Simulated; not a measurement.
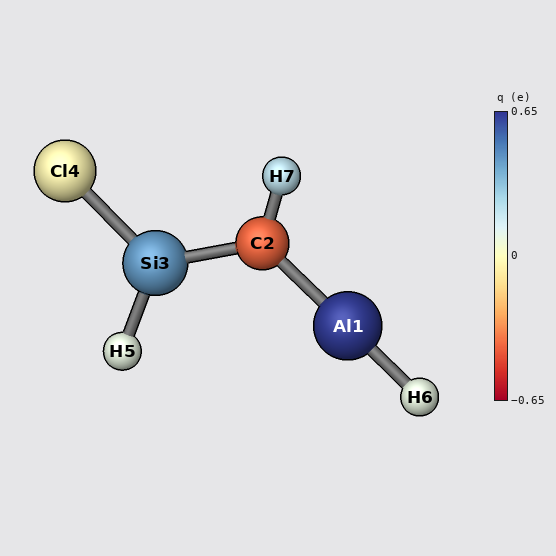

Atoms are coloured by their Mulliken charges. The species has charge +1 and is a spin singlet. The computed structure is the end point of a PBE0-D4/def2-TZVP optimisation. No frequency run is at hand to confirm it as a minimum. Level of theory: RKS PBE0-D4/def2-TZVP.

Give the Mulliken charges atom by atom.

```tsv
atom	value (e)
Al1	0.63
C2	−0.40
Si3	0.42
Cl4	−0.03
H5	0.08
H6	0.08
H7	0.21
```

Mulliken values depend strongly on the basis set and can even reverse the polarity of a bond.

The PBE0-D4/def2-TZVP run behind this (7 atoms in its input) took 38 s of wall time on 2 threads of Arm Neoverse V1. The host was shared, and the program was a development build.
